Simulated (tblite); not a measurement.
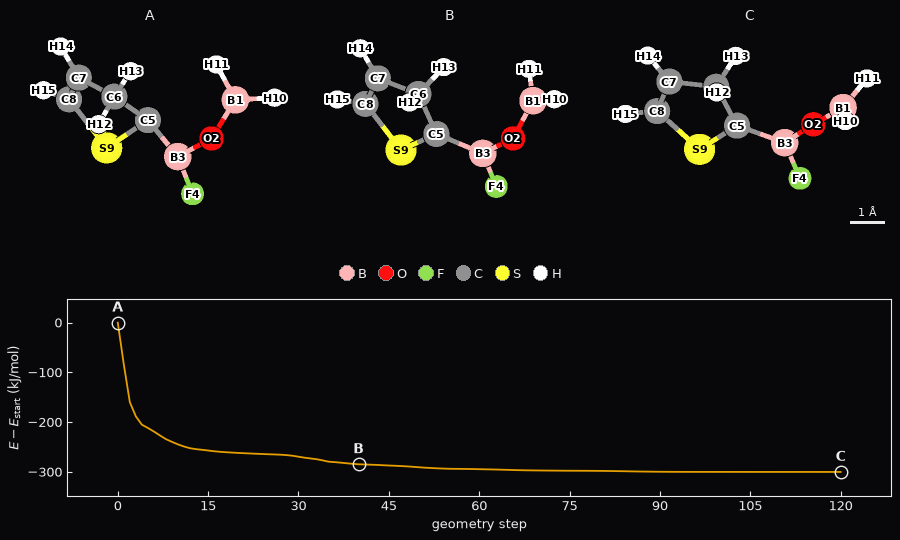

Frames of a relaxation of C₄H₆B₂FOS (multiplicity 2), marked on the history of the run. Style: ball-and-stick. Shown at a tilt.

Computed with GFN2-xTB geometry optimisation, gas phase in tblite. 

Q: Describe the path.

A: The energy falls by 300.1 kJ/mol in 120 geometry steps. The largest move after the best rigid fit is that of H10, 1.94 Å. Largest moves by element: H 1.94 Å, O 0.82 Å, B 0.80 Å, F 0.74 Å, C 0.55 Å, S 0.25 Å. Some distances before and after: B1–O2 1.459 → 1.298 Å, O2–B3 1.458 → 1.325 Å, C5–S9 1.847 → 1.730 Å, B3–F4 1.452 → 1.356 Å. Among the angles between lasting bonds that change: B1–O2–B3 112.7° → 177.2°, C6–C5–S9 96.8° → 111.2°, B3–C5–S9 110.0° → 123.3°. The run took 0.85 s on 1 thread of Arm Neoverse V1, with other jobs on the host. From step 0 to 40: H10 moves most (1.35 Å), energy −284.7 kJ/mol. From step 40 to 120: H11 moves most (1.30 Å), energy −15.4 kJ/mol.
